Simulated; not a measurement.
# In16SbAs15: levels at named points, part 3 of 4

Aim: the gap, band edges and levels at named points of In16SbAs15.

DFT PBEsol, scalar-relativistic, plane waves, PAW. Earlier steps stand in the parts before.

## Step 4: Relaxing cell and atoms

Input file input.yaml:

```yaml
crystal:
  lattice:
    - [-6.1137941741, -6.1137941741, 6.1137941741]
    - [6.1137941741, 6.1137941741, 6.1137941741]
    - [-6.1137941741, 6.1137941741, -6.1137941741]
  atoms:
    - { symbol: In, position: [0.0, -0.0125018117, 0.0] }
    - { symbol: In, position: [0.247943582, -0.0010065942, 0.7489934058] }
    - { symbol: In, position: [0.0, 0.25, 0.7374981883] }
    - { symbol: In, position: [0.5010498238, 0.002056418, 0.5010498238] }
    - { symbol: In, position: [0.2510065942, 0.25, 0.4989501762] }
    - { symbol: In, position: [0.0, 0.5010065942, 0.4989501762] }
    - { symbol: In, position: [0.7489934058, -0.0010065942, 0.247943582] }
    - { symbol: In, position: [0.4989501762, 0.25, 0.2510065942] }
    - { symbol: In, position: [0.2625018117, 0.5125018117, 0.2625018117] }
    - { symbol: In, position: [0.0, 0.7489501762, 0.2510065942] }
    - { symbol: In, position: [0.7374981883, 0.25, 0.0] }
    - { symbol: In, position: [0.4989501762, 0.5010065942, 0.0] }
    - { symbol: In, position: [0.2510065942, 0.7489501762, 0.0] }
    - { symbol: In, position: [0.7489934058, 0.497943582, 0.7489934058] }
    - { symbol: In, position: [0.5010498238, 0.7510498238, 0.752056418] }
    - { symbol: In, position: [0.752056418, 0.7510498238, 0.5010498238] }
    - { symbol: Sb, position: [0.0, 0.25, 0.0] }
    - { symbol: As, position: [0.2519989225, 0.25, 0.7482103957] }
    - { symbol: As, position: [0.0, 0.5019989225, 0.7482103957] }
    - { symbol: As, position: [0.5, 0.25, 0.5] }
    - { symbol: As, position: [0.2517896043, 0.5017896043, 0.5037885268] }
    - { symbol: As, position: [0.0, 0.75, 0.5] }
    - { symbol: As, position: [0.7482103957, 0.25, 0.2519989225] }
    - { symbol: As, position: [0.5037885268, 0.5017896043, 0.2517896043] }
    - { symbol: As, position: [0.2517896043, 0.7537885268, 0.2517896043] }
    - { symbol: As, position: [0.0, -0.0017896043, 0.2519989225] }
    - { symbol: As, position: [0.7482103957, 0.5019989225, 0.0] }
    - { symbol: As, position: [0.5, 0.75, 0.0] }
    - { symbol: As, position: [0.2519989225, -0.0017896043, 0.0] }
    - { symbol: As, position: [0.7480010775, 0.7462114732, 0.7480010775] }
    - { symbol: As, position: [0.4962114732, -0.0019989225, 0.7480010775] }
    - { symbol: As, position: [0.7480010775, -0.0019989225, 0.4962114732] }
basis:
  ecutwfc: 420
kpoints:
  mp_grid: { grid: [4, 4, 4] }
hamiltonian:
  xc: pbesol
scf:
  occupations: { method: gaussian, width: 0.1 }
output:
  forces: true
  stress: true
  eigenvalues: true
  write_density: true
  write_potential: true
  elf: true
  volumetric_format: npy
relax:
  adjacent_minimum: "off"
  f_tol: 0.005
  max_steps: 80
  cell: { stress_tol: 0.05 }
```

Run with:

```sh
$ dft run input.yaml --threads 8 --pin off --max-ram 22528MiB --backend cpu --events-out ev --progress --plain --runs-dir out
```

Output:

```text
Warning: RAYON_NUM_THREADS=8 ignored (pool sized by the plan → 8); use --threads N
Engine: dft, aarch64-unknown-linux-gnu
Pseudopotentials: kind: paw
Pseudopotential: In, paw, valence charge 13, recommended cutoff 420 eV (normal), In.paw
Pseudopotential: Sb, paw, valence charge 15, recommended cutoff 420 eV (normal), Sb.paw
Pseudopotential: As, paw, valence charge 15, recommended cutoff 420 eV (normal), As.paw
Functional definition: PBEsol
  exchange = pbesol_x
  correlation = pbesol_c
Crystal: 32 atoms, lattice volume = 914.097 Å³
Basis set: ecut = 420 eV, 17861 PW (Γ), exchange–correlation on 144×144×144 points (8 copies of the dense FFT grid, shifted against one another)
Bands: 269, of which v1, the nominal top of the filled ones, is band 224 counted from 1 (223 counted from 0)
Symmetry: 24 space group operations
Space group: I-43m (ITA 217), of the structure as read, at distance tolerance 9.7e-5 Å
k-points: 8 of 64 (time reversal used)
Non-local potential: In, projectors of the file, l = 0: 2, l = 1: 2, l = 2: 2, l = 3: 2
Non-local potential: Sb, projectors of the file, l = 0: 2, l = 1: 2, l = 2: 2, l = 3: 2
Non-local potential: As, projectors of the file, l = 0: 2, l = 1: 2, l = 2: 3, l = 3: 1
PAW form: soft (Blöchl's): semilocal exchange-correlation on the pseudo side does not see the compensation charge
PAW frozen core: In, regenerated for the run's functional, and the local potential with it (the file was generated under x = pbe(κ = 0.804, μ = 0.2195149727645171), c = pbe(β = 0.06672455060314922))
PAW frozen core: Sb, regenerated for the run's functional, and the local potential with it (the file was generated under x = pbe(κ = 0.804, μ = 0.2195149727645171), c = pbe(β = 0.06672455060314922))
PAW frozen core: As, regenerated for the run's functional, and the local potential with it (the file was generated under x = pbe(κ = 0.804, μ = 0.2195149727645171), c = pbe(β = 0.06672455060314922))
PAW one-centre angular grid: In, 590 points (default); XC on 64 Gauss nodes
PAW one-centre angular grid: Sb, 590 points (default); XC on 64 Gauss nodes
PAW one-centre angular grid: As, 590 points (default); XC on 64 Gauss nodes
Initial density: superposition of atomic densities (neutral atoms: chi_scale 0, normalization atom), corrected by the library's trained network
Initial wavefunctions: pseudopotential atomic-orbital guess
Functional: x = pbesol(κ = 0.804, μ = 0.12345679012345678), c = pbesol(β = 0.046)
SCF iter   1: F=—  HF=-167016.067617 eV  |F-HF|=—  |Δ(HF+E_count)|=         —  Δρ=4.68e-3  dr2=3.22e-1  ethr=1.77e-3  ⟨swp⟩=6.0  Hψ=8474  notcnv=0  defer=23
preconditioner: auto → Resta (q_TF=auto, 2.423 Å⁻¹)  ε∞=3.3  [insulator: Δε(μ)=0.692 eV  Ē_g=13.602 eV  σ=0.100 eV  W_gap=0.83  n_scr=224 (ndim 8)  ℏωp=20.8 eV  f_vac=0.110  D(μ)=0.80/eV (n_scr^D=0)  ε∞_Penn≈3.3]
SCF iter   2: F=—  HF=-167015.972113 eV  |F-HF|=—  |Δ(HF+E_count)|=   9.55e-2  Δρ=1.96e-3  dr2=6.09e-2  ethr=7.20e-5  ⟨swp⟩=2.5  Hψ=3507  notcnv=0  defer=49
SCF iter   3: F=—  HF=-167015.960299 eV  |F-HF|=—  |Δ(HF+E_count)|=   1.18e-2  Δρ=5.60e-4  dr2=5.52e-3  ethr=1.36e-5  ⟨swp⟩=2.0  Hψ=3027  notcnv=0  defer=49
SCF iter   4: F=—  HF=-167015.961140 eV  |F-HF|=—  |Δ(HF+E_count)|=   8.41e-4  Δρ=2.52e-4  dr2=9.64e-4  ethr=1.23e-6  ⟨swp⟩=2.0  Hψ=3625  notcnv=0  defer=49
SCF iter   5: F=—  HF=-167015.961899 eV  |F-HF|=—  |Δ(HF+E_count)|=   7.59e-4  Δρ=5.07e-5  dr2=2.81e-5  ethr=2.15e-7  ⟨swp⟩=2.0  Hψ=3147  notcnv=0  defer=49
SCF iter   6: F=—  HF=-167015.961719 eV  |F-HF|=—  |Δ(HF+E_count)|=   1.80e-4  Δρ=1.94e-5  dr2=4.01e-6  ethr=6.27e-9  ⟨swp⟩=2.0  Hψ=3627  notcnv=0  defer=49
SCF iter   7: F=—  HF=-167015.961718 eV  |F-HF|=—  |Δ(HF+E_count)|=   3.81e-7  Δρ=5.52e-6  dr2=3.25e-7  ethr=8.94e-10  ⟨swp⟩=2.0  Hψ=3243  notcnv=0  defer=49
SCF iter   8: F=-167015.961719 eV  HF=-167015.961719 eV  |F-HF|=3.64e-8  |Δ(HF+E_count)|=   4.34e-7  Δρ=1.66e-6  dr2=4.02e-8  ethr=2.23e-11  ⟨swp⟩=14.4  Hψ=18691  notcnv=0
SCF 1 converged in 8 iterations: F = -167015.961719 eV  dr2 = 4.02e-8
relax step   1: F+E_penalty+E_count = -167015.96171890 eV  Δ(F+E_penalty+E_count) = +0.000e0 eV  max|allowed force component| = 6.457e-3 eV/Å  Δτ_max = 0.0000 Å  P = +0.002 GPa  Ω = 914.097 Å³  (8 SCF iters, dr2 threshold 1.00e-7 eV, accepted)
[... 12 lines left out ...]
relax step   2: F+E_penalty+E_count = -167015.96166988 eV  Δ(F+E_penalty+E_count) = +4.901e-5 eV  max|allowed force component| = 1.035e-2 eV/Å  Δτ_max = 0.0035 Å  P = +0.002 GPa  Ω = 914.108 Å³  energy of the carried Pulay correction = -1.989e-6 eV  (6 SCF iters, dr2 threshold 2.61e-9 eV, rejected (line search))
[... 10 lines left out ...]
relax step   3: F+E_penalty+E_count = -167015.96174191 eV  Δ(F+E_penalty+E_count) = -2.302e-5 eV  max|allowed force component| = 1.742e-4 eV/Å  Δτ_max = 0.0013 Å  P = +0.000 GPa  Ω = 914.137 Å³  energy of the carried Pulay correction = -7.398e-6 eV  (7 SCF iters, accepted)
[... 7 lines left out ...]
relax step   4: F+E_penalty+E_count = -167015.96179499 eV  Δ(F+E_penalty+E_count) = -5.308e-5 eV  max|allowed force component| = 1.741e-4 eV/Å  Δτ_max = 0.0000 Å  P = -0.000 GPa  Ω = 914.137 Å³  stress off target by 2.18e-6 GPa  SCF on the basis re-selected at this cell (its energy is not comparable with the rows above)  (3 SCF iters)
basis re-selected at this cell: Δ(F+E_penalty+E_count) = -5.308e-5 eV, ΔP = -0.000 GPa vs the last step (what re-selecting the basis moved, of the pressure what is left beyond the Pulay correction that the steps carried, after the strain that the cell walked since its last selection, with what the two solves' SCF thresholds leave and, on support functions, any second-order correction that the steps lacked; it is no measure of the basis error at this ecutwfc). This SCF's stress stands 2.18e-6 GPa from its target on what of the cell is left free (relax.cell.stress_tol is 5.00e-2 GPa) and its largest allowed force component is 1.74e-4 eV/Å (relax.f_tol is 5.00e-3 eV/Å): within both
SCF converged after 3 iterations
Free energy (F): -167015.961795 eV
Harris-Foulkes:  -167015.961795 eV  (|F-HF|=5.31e-8)
Internal energy: -167015.957772 eV  (E = F + TS)
E sigma→0 (E₀):  -167015.959783 eV
Entropy (-TS):   -0.004023 eV (-0.126 meV/atom)
Fermi energy:    7.502341 eV
--- Per-component energies (eV) ---
  E_band       = -5098.831270
  E_kinetic    = 5651.098889
  E_local      = -52854.622253  (includes V_loc(G=0)·N_el)
  E_nonlocal   = -3763.618122
  E_hartree    = 25317.604415
  E_xc         = -4727.969957
  E_vxc        = -2877.128099  (∫ρ·V_xc dr)
  E_paw        = -96749.543405  (= ΣΔE_a)
  E_vpaw       = -1889.770427  (= ΣTr[D̂ρ^β])
  E_aug_tail   = 0.000520  (compensation charges beyond the density's cutoff)
  E_ewald      = -39907.510586
  E_core_change = 18.602727  (= ΣΔE_core)
  E_smearing   = -0.004023  (= −TS)
  E_closure    = -0.000000  (closes the sum)
  Σ components = -167015.961795   (vs F -167015.961795, Δ=0.00e0)
--- Forces (eV/Å), atoms counted from 1 ---
  atom   1  In     0.00000519     0.00000519     0.00000519
  atom   2  In     0.00015947     0.00012125    -0.00015947
  atom   3  In    -0.00000519     0.00000519    -0.00000519
  atom   4  In    -0.00012125     0.00015947     0.00015947
  atom   5  In     0.00012125    -0.00015947     0.00015947
  atom   6  In     0.00015947    -0.00012125     0.00015947
  atom   7  In     0.00015947    -0.00015947     0.00012125
  atom   8  In     0.00012125     0.00015947    -0.00015947
  atom   9  In     0.00000519    -0.00000519    -0.00000519
  atom  10  In    -0.00015947    -0.00012125    -0.00015947
  atom  11  In    -0.00000519    -0.00000519     0.00000519
  atom  12  In     0.00015947     0.00015947    -0.00012125
  atom  13  In    -0.00015947    -0.00015947    -0.00012125
  atom  14  In    -0.00012125    -0.00015947    -0.00015947
  atom  15  In    -0.00015947     0.00015947     0.00012125
  atom  16  In    -0.00015947     0.00012125     0.00015947
  atom  17  Sb    -0.00000000     0.00000000     0.00000000
  atom  18  As    -0.00017407     0.00004673    -0.00004673
  atom  19  As    -0.00004673     0.00017407    -0.00004673
  atom  20  As     0.00000000     0.00000000     0.00000000
  atom  21  As     0.00004673    -0.00004673    -0.00017407
  atom  22  As     0.00000000     0.00000000     0.00000000
  atom  23  As    -0.00017407    -0.00004673     0.00004673
  atom  24  As     0.00004673    -0.00017407    -0.00004673
  atom  25  As     0.00017407    -0.00004673    -0.00004673
  atom  26  As     0.00004673     0.00017407     0.00004673
  atom  27  As    -0.00004673    -0.00004673     0.00017407
  atom  28  As     0.00000000     0.00000000    -0.00000000
  atom  29  As     0.00004673     0.00004673     0.00017407
  atom  30  As     0.00017407     0.00004673     0.00004673
  atom  31  As    -0.00004673    -0.00017407     0.00004673
  atom  32  As    -0.00004673     0.00004673    -0.00017407
  max |Σ_I F_I| component: 6.32e-17 eV/Å
--- Stress (GPa, compression-positive) ---
       -0.000002       0.000000      -0.000000
       -0.000000      -0.000002      -0.000000
       -0.000000      -0.000000      -0.000002
  P = ⅓ Tr σ = -0.0000 GPa (-0.000 kbar)
--- Band table (eV; the first three rows and the last of 8) ---
  k-point 0: bands = ["-27.6027", "-27.6027", "-27.6027", "-27.6026", "-27.6026", "-27.6025", "-27.6025", "-27.6025", "-27.6025", "-27.6024", "-27.6024", "-27.6024", "-27.5998", "-27.5998", "-27.5998", "-27.5997", "-27.5996", "-27.5996", "-27.5996", "-27.5996", "-27.5996", "-27.5995", "-27.5995", "-27.5995", "-27.5991", "-27.5991", "-27.5991", "-27.5991", "-27.5990", "-27.5990", "-27.5990", "-27.5990", "-27.5990", "-27.5990", "-27.5990", "-27.5990", "-27.5936", "-27.5935", "-27.5935", "-27.5935", "-27.5934", "-27.5934", "-27.5934", "-27.5934", "-27.5934", "-27.5934", "-27.5934", "-27.5934", "-27.5922", "-27.5922", "-27.5922", "-27.5922", "-27.5922", "-27.5922", "-27.5909", "-27.5909", "-27.5907", "-27.5907", "-27.5907", "-27.5907", "-27.5907", "-27.5907", "-27.5907", "-27.5907", "-27.5907", "-27.5904", "-27.5893", "-27.5893", "-27.5893", "-27.5855", "-27.5855", "-27.5855", "-27.5819", "-27.5819", "-27.5818", "-20.7124", "-20.7124", "-20.7124", "-20.6930", "-20.6930", "-7.0701", "-7.0620", "-7.0620", "-7.0224", "-7.0224", "-7.0125", "-7.0125", "-7.0125", "-7.0050", "-7.0050", "-7.0050", "-6.9983", "-6.9983", "-6.9983", "-6.9183", "-6.8948", "-6.8948", "-6.8948", "-6.8681", "-6.8674", "-6.8674", "-6.8674", "-6.8646", "-6.8646", "-6.8646", "-6.8644", "-6.8644", "-6.8624", "-6.8624", "-6.8624", "-6.8586", "-6.8512", "-6.8512", "-6.8512", "-6.8505", "-6.8505", "-6.8505", "-6.8343", "-6.8343", "-6.8343", "-6.8287", "-6.8287", "-6.8149", "-6.8149", "-6.8149", "-6.8085", "-6.8085", "-6.8085", "-6.8082", "-6.8082", "-6.8082", "-6.7865", "-6.7865", "-6.7865", "-6.7865", "-6.7833", "-6.7833", "-6.7826", "-6.7826", "-6.7826", "-6.7820", "-6.7820", "-6.7820", "-6.7798", "-6.7797", "-6.7797", "-6.7781", "-6.7781", "-6.7781", "-6.7714", "-6.7714", "-6.7714", "-6.7461", "-6.7461", "-6.7461", "-6.7429", "-6.7429", "-6.7376", "-6.7376", "-6.7376", "-4.3009", "-3.0331", "-3.0331", "-3.0331", "-3.0300", "-3.0300", "-3.0192", "-3.0192", "-3.0192", "-2.9937", "-2.9937", "-2.9937", "-2.6230", "-2.4254", "-2.4254", "-1.5953", "1.6294", "1.6294", "1.6294", "2.4257", "2.4257", "2.4257", "2.4562", "2.4562", "2.4625", "2.4625", "2.4625", "2.4995", "2.4995", "2.4995", "2.6866", "4.5895", "4.5895", "4.6215", "4.6215", "4.6215", "4.6286", "4.6286", "4.6286", "4.6391", "4.7229", "4.7229", "4.7229", "5.1392", "5.1392", "5.1392", "5.1687", "5.1687", "5.1687", "6.3262", "6.3262", "6.3262", "6.3436", "6.3666", "6.3666", "6.3666", "6.3992", "6.3992", "6.5364", "6.5364", "6.5364", "7.0151", "7.4339", "7.4339", "7.4339", "8.8436", "8.8972", "8.8972", "9.3495", "9.3495", "9.3495", "9.8041", "9.8041", "9.8041", "9.8112", "9.8112", "9.8112", "9.8956", "9.8956", "9.9176", "9.9176", "9.9176", "10.1492", "11.2207", "11.2207", "11.2207", "12.1521", "12.1521", "12.1521", "12.2498", "12.2498", "12.2541", "12.2775", "12.2775", "12.2775", "12.2999", "12.2999", "12.2999", "12.5181", "12.5181", "12.5181", "12.5224", "12.5224", "12.5224", "12.5580", "12.5580", "12.6779", "12.6779", "12.6779"]
[... 3 lines left out ...]
--- Relaxed structure (3 steps of the walk, 2 accepted, 1 SCFs on fresh bases) ---
  F+E_penalty+E_count = -167015.96179499 eV   max|allowed force component| = 1.741e-4 eV/Å   (the final SCF, on the basis selected at the relaxed cell)
  cell:  # Å, volume = 914.1369 Å³
    - [-6.113882386101944, -6.113882386101944, 6.113882386101944]
    - [6.113882386101944, 6.113882386101944, 6.113882386101944]
    - [-6.113882386101944, 6.113882386101944, -6.113882386101944]
  atoms:
    - { symbol: In, position: [0.0, -0.012375129331743765, 0.0] }
    - { symbol: In, position: [0.24794340969576262, -0.0009899563950970802, 0.7490100436049028] }
    - { symbol: In, position: [0.0, 0.25, 0.7376248706682562] }
    - { symbol: In, position: [0.5010666339091402, 0.002056590304237253, 0.5010666339091402] }
    - { symbol: In, position: [0.250989956395097, 0.25, 0.4989333660908598] }
    - { symbol: In, position: [0.0, 0.5009899563950971, 0.4989333660908598] }
    - { symbol: In, position: [0.7490100436049028, -0.0009899563950970802, 0.24794340969576262] }
    - { symbol: In, position: [0.4989333660908598, 0.25000000000000006, 0.250989956395097] }
    - { symbol: In, position: [0.26237512933174373, 0.5123751293317438, 0.26237512933174373] }
    - { symbol: In, position: [0.0, 0.7489333660908599, 0.250989956395097] }
    - { symbol: In, position: [0.7376248706682562, 0.25, 0.0] }
    - { symbol: In, position: [0.4989333660908598, 0.5009899563950971, 0.0] }
    - { symbol: In, position: [0.250989956395097, 0.7489333660908599, 0.0] }
    - { symbol: In, position: [0.7490100436049028, 0.4979434096957628, 0.7490100436049028] }
    - { symbol: In, position: [0.5010666339091403, 0.7510666339091403, 0.7520565903042373] }
    - { symbol: In, position: [0.7520565903042371, 0.7510666339091402, 0.5010666339091403] }
    - { symbol: Sb, position: [0.0, 0.25, 0.0] }
    - { symbol: As, position: [0.25198608906517117, 0.2499999999999999, 0.7482083713258544] }
    - { symbol: As, position: [0.0, 0.5019860890651713, 0.7482083713258545] }
    - { symbol: As, position: [0.4999999999999999, 0.24999999999999997, 0.49999999999999994] }
    - { symbol: As, position: [0.2517916286741456, 0.5017916286741456, 0.5037777177393168] }
    - { symbol: As, position: [0.0, 0.7499999999999999, 0.4999999999999999] }
    - { symbol: As, position: [0.7482083713258544, 0.25, 0.25198608906517117] }
    - { symbol: As, position: [0.5037777177393168, 0.5017916286741456, 0.2517916286741456] }
    - { symbol: As, position: [0.2517916286741456, 0.7537777177393168, 0.2517916286741457] }
    - { symbol: As, position: [0.0, -0.0017916286741456178, 0.25198608906517117] }
    - { symbol: As, position: [0.7482083713258545, 0.5019860890651713, 0.0] }
    - { symbol: As, position: [0.4999999999999999, 0.7499999999999999, 0.0] }
    - { symbol: As, position: [0.25198608906517117, -0.0017916286741456178, 0.0] }
    - { symbol: As, position: [0.7480139109348288, 0.7462222822606831, 0.7480139109348288] }
    - { symbol: As, position: [0.49622228226068316, -0.0019860890651711705, 0.7480139109348289] }
    - { symbol: As, position: [0.7480139109348288, -0.00198608906517124, 0.4962222822606831] }
```

Wall time 3.2 min (8 threads of Arm Neoverse V2, shared host); peak memory 6.9 GiB.

The steps of the relaxation:

| step | E - E(step 1) (eV/cell) | largest force component (eV/Å) | pressure (GPa) | volume (Å³) |
| --- | --- | --- | --- | --- |
| 1 | 0.0000 | 0.0065 | 0.00 | 914.10 |
| 2 | 0.0000 | 0.0104 | 0.00 | 914.11 |
| 3 | 0.0000 | 0.0002 | 0.00 | 914.14 |
| 4 | -0.0001 | 0.0002 | 0.00 | 914.14 |

Step 1 is the start. Step 4 repeats the geometry before it on a plane-wave basis chosen anew for that cell, so its energy need not be comparable with the rows above. Step 2 was tried and not accepted.

|  | before | after | change |
| --- | --- | --- | --- |
| a (Å) | 10.589 | 10.590 | 0.0 % |
| b (Å) | 10.589 | 10.590 | 0.0 % |
| c (Å) | 10.589 | 10.590 | 0.0 % |
| volume (Å³/atom) | 28.57 | 28.57 | 0.0 % |
| shortest distance (Å) | 2.633 | 2.633 | 0.0 % |
| space group (0.01 Å) | I-43m | I-43m | same |

The run keeps the 24 symmetry operations of the start, so it could not have lowered the symmetry.

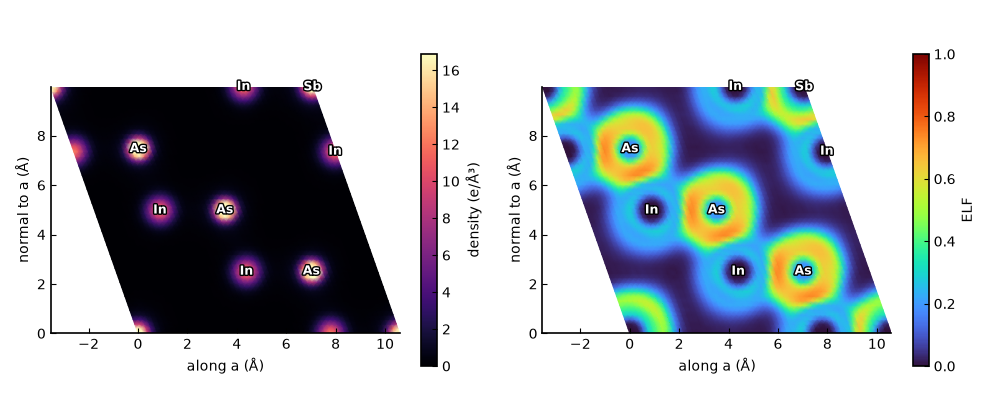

Density (left) and ELF (right) in a lattice plane of the grid's cell (edges 10.59 and 10.59 Å, at 0.250 of the third edge), which holds In and Sb and As. Only atoms in the plane are labelled; the density scale stops at 16.88 e/Å³. Both are smooth fields of the valence electrons: close to the nuclei they are not physical.

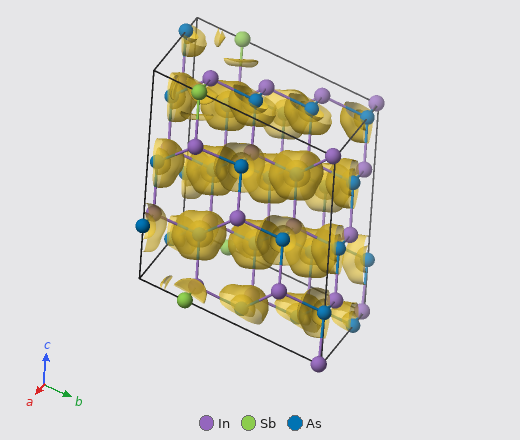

Surface of ELF = 0.59, drawn in one cell.

Outside the cores ELF peaks at 0.75 on the As–In line, 1.1 Å from As; 0.65 on the Sb–In line, 1.3 Å from Sb; 0.64 beside Sb, off the lines to its neighbours, 1.4 Å from Sb.

[end of part 3 of 4]
